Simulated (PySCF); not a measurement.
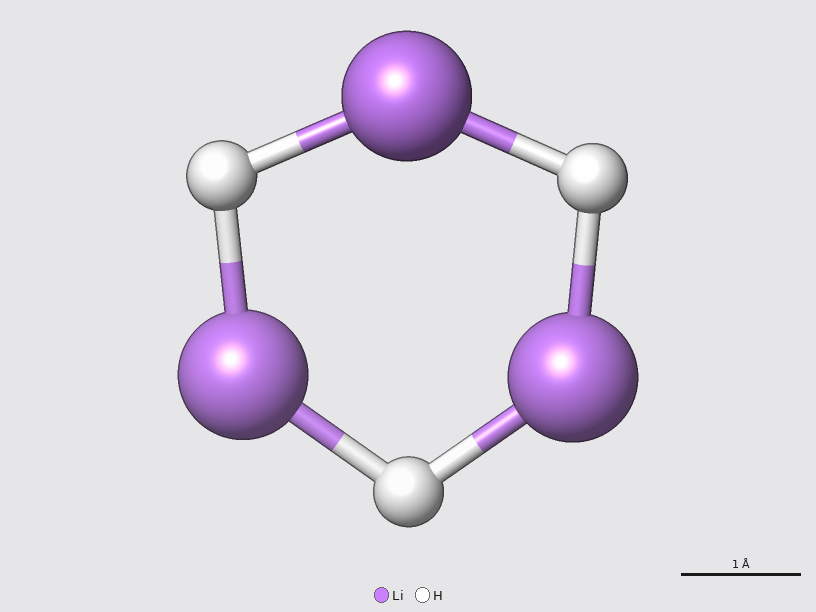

Rendered structure (ball-and-stick style).

The computed structure is the end point of a PBE0-D3(BJ)/def2-SVP optimisation. No frequency run is at hand to confirm it as a minimum.

Question: What is the molecular formula?

Answer: Li3H3, 6 atoms: 3 lithium and 3 hydrogen.

Question: Count the bonded pairs by element.

Answer: 6 Li–H. Sticks follow a distance rule.

Run time: the PBE0-D3(BJ)/def2-SVP geometry optimisation behind this (6 atoms in its input) took 3.2 s on one thread (processor not recorded).
